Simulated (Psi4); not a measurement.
# KLi (Lithium Potassium) at HF/6-311G(2df,2pd) (density fitting)

Aim: the energy change on altering one bond length of KLi (Lithium Potassium) at HF/6-311G(2df,2pd) (density fitting), from 2 runs. 

The calculation is run with Psi4 1.11.

2 further runs of the same task are left out: 2 set aside as unsound or not needed.

**1. The system as given**

KLi has 2 atoms, charge 0, and is taken as a singlet. As SMILES, `[Li][K]`. Geometry: the measured bond length.

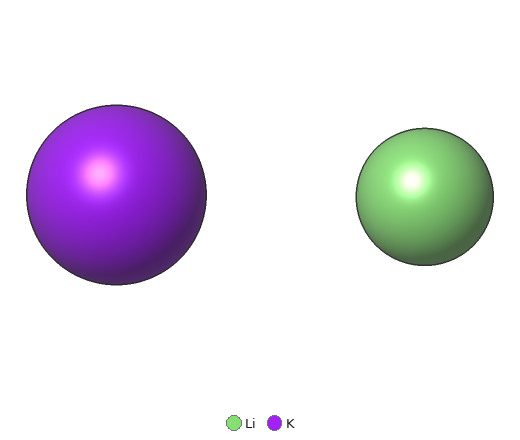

Viewed from a chosen angle; lithium green, potassium purple.

**2. The charge distribution at HF/6-311G(2df,2pd) (density fitting)**

Contents of kli.xyz:

```xyz
2
KLi
Li     0.000000     0.000000     0.000000
K      0.000000     0.000000     3.270000
```

Contents of run.py:

```python
import psi4

psi4.set_memory(1600000000)
psi4.set_num_threads(1)
psi4.set_output_file('output.dat', False)

with open('kli.xyz') as f:
    atoms = ''.join(f.readlines()[2:])
geom = psi4.geometry('0 1\n' + atoms + 'symmetry c1')

psi4.set_options({
    'basis': '6-311G(2df,2pd)',
    'scf_type': 'mem_df',
})

result, w = psi4.energy("hf", molecule=geom, return_wfn=True)
psi4.oeprop(w, "QUADRUPOLE", "MULTIPOLE(3)", "MAYER_INDICES", "LOWDIN_CHARGES", title="HF")
print('E =', round(result, 9))
```

The run is started by

```
$ python run.py
```

output.dat:

```text
[...]
  Running in c1 symmetry.
[...]
  Nuclear repulsion =    9.224189910761467
[...]
  Multiplicity = 1
[...]
  Nalpha       = 11
  Nbeta        = 11
[...]
    Number of basis functions: 81
[...]
   @DF-RHF iter   1:  -606.57199036460349   -2.67940e-01   2.22623e-03 ADIIS/DIIS
[...]
   @DF-RHF iter   7:  -606.57991321177417   -1.02762e-07   3.55096e-07 DIIS
[...]
    Orbital Energies [Eh]
    ---------------------
    Doubly Occupied:
       1A   -133.529572     2A    -14.483538     3A    -11.515931
       4A    -11.515754     5A    -11.515754     6A     -2.439989
       7A     -1.744664     8A     -0.951313     9A     -0.951313
      10A     -0.950821    11A     -0.153856
[...]
  @DF-RHF Final Energy:  -606.57991321177417
   => Energetics <=
    Nuclear Repulsion Energy =              9.2241899107614671
    One-Electron Energy =                -852.1031937326497427
    Two-Electron Energy =                 236.2990906101141491
    Total Energy =                       -606.5799132117741692
[...]
 Multipole Moments:
 ------------------------------------------------------------------------------------
     Multipole            Electronic (a.u.)      Nuclear  (a.u.)        Total (a.u.)
 ------------------------------------------------------------------------------------
 L = 1.  Multiply by 2.5417464519 to convert [e a0] to [Debye]
 Dipole X            :          0.0000017            0.0000000            0.0000017
 Dipole Y            :          0.0000078            0.0000000            0.0000078
 Dipole Z            :         -0.5738985            2.2058040            1.6319055
 Magnitude           :                                                    1.6319055
 L = 2.  Multiply by 1.3450342976 to convert [e a0^2] to [Debye ang]
 Quadrupole XX       :        -22.5361415            0.0000000          -22.5361415
 Quadrupole XY       :          0.0000003            0.0000000            0.0000003
[...]
```

Standard output:

```text
E = -606.579913212
```

It took 7 s on 1 thread of Intel Xeon at 2.50GHz (Skylake/Cascade Lake), shared host; peak memory 0.21 GiB.

Atomic charges (e):

| atom | Löwdin |
| --- | --- |
| Li1 | -0.157 |
| K2 | +0.157 |

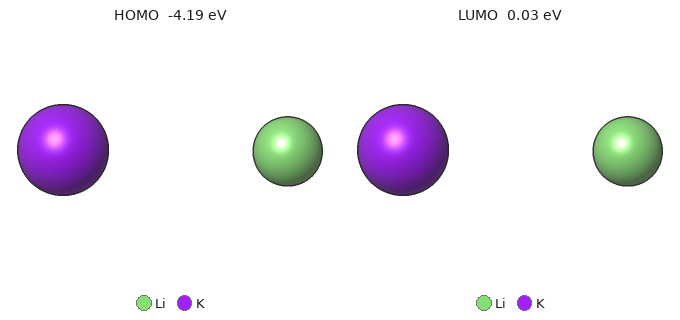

Frontier orbitals of this run, surfaces at ±0.2 Å^-3/2.

**3. The distorted shape**

Contents of job.in:

```
memory 1600 mb

molecule {
  Li     0.00000000     0.00000000    -4.32558310
  K      0.00000000     0.00000000     6.17940443
  units bohr
  symmetry c1
}

set globals {
  basis 6-311G(2df,2pd)
  scf_type mem_df
}

e, wfn = energy("scf", return_wfn=True)
oeprop(wfn, "QUADRUPOLE", "MULTIPOLE(3)", "MAYER_INDICES", "LOWDIN_CHARGES", title="SCF")
```

The run is started by

```
$ psi4 -n 1 job.in job.out
```

job.out:

```text
[...]
  Running in c1 symmetry.
[...]
  Nuclear repulsion =    5.425994065887291
[...]
  Multiplicity = 1
[...]
  Nalpha       = 11
  Nbeta        = 11
[...]
    Number of basis functions: 81
[...]
   @DF-RHF iter   1:  -606.53977942398399   -2.70875e-01   2.03594e-03 DIIS/ADIIS
[...]
   @DF-RHF iter   7:  -606.55541394293709   -1.37742e-07   4.02907e-07 DIIS
[...]
    Orbital Energies [Eh]
    ---------------------
    Doubly Occupied:
       1A   -133.564774     2A    -14.518009     3A    -11.550662
       4A    -11.550645     5A    -11.550645     6A     -2.466359
       7A     -1.776979     8A     -0.984105     9A     -0.984105
      10A     -0.982880    11A     -0.127556
[...]
  @DF-RHF Final Energy:  -606.55541394293709
   => Energetics <=
    Nuclear Repulsion Energy =              5.4259940658872914
    One-Electron Energy =                -843.8494917559396526
    Two-Electron Energy =                 231.8680837471153211
    Total Energy =                       -606.5554139429370935
[...]
 Multipole Moments:
 ------------------------------------------------------------------------------------
     Multipole            Electronic (a.u.)      Nuclear  (a.u.)        Total (a.u.)
 ------------------------------------------------------------------------------------
 L = 1.  Multiply by 2.5417464519 to convert [e a0] to [Debye]
 Dipole X            :         -0.0000005            0.0000000           -0.0000005
 Dipole Y            :         -0.0000001            0.0000000           -0.0000001
 Dipole Z            :         -1.1347018            3.7498669            2.6151651
 Magnitude           :                                                    2.6151651
 L = 2.  Multiply by 1.3450342976 to convert [e a0^2] to [Debye ang]
 Quadrupole XX       :        -25.3372451            0.0000000          -25.3372451
 Quadrupole XY       :         -0.0000000            0.0000000           -0.0000000
[...]
```

Wall time 6.6 s (1 thread of Intel Xeon at 2.50GHz (Skylake/Cascade Lake), shared host); peak memory 0.22 GiB.

Atomic charges (e):

| atom | Löwdin |
| --- | --- |
| Li1 | -0.159 |
| K2 | +0.159 |

**4. Summary of results**

Level: HF/6-311G(2df,2pd) (density fitting).

| quantity | value |
| --- | --- |
| first shape: total energy | -606.57991 Eh |
| first shape: dipole moment | 4.15 D |
| first shape: HOMO energy | -4.19 eV |
| first shape: LUMO energy | 0.03 eV |
| first shape: HOMO–LUMO gap | 4.22 eV |
| distorted shape: total energy | -606.55541 Eh |
| distorted shape: dipole moment | 6.65 D |
| distorted shape: HOMO energy | -3.47 eV |
| distorted shape: LUMO energy | -0.55 eV |
| distorted shape: HOMO–LUMO gap | 2.92 eV |
| energy change with the Li1–K2 bond stretched from 3.270 to 5.559 Å | 0.667 eV |

What this shows: One bond (distorted shape) is far stretched, which a spin-restricted single reference describes badly; a broken-symmetry solution may lie lower. With the Li1–K2 bond stretched from 3.270 to 5.559 Å the energy rises by 0.67 eV (15.4 kcal/mol). The first shape isn't relaxed at this level, so the change isn't measured from a minimum. A restricted reference can't describe the breaking bond well at this length.
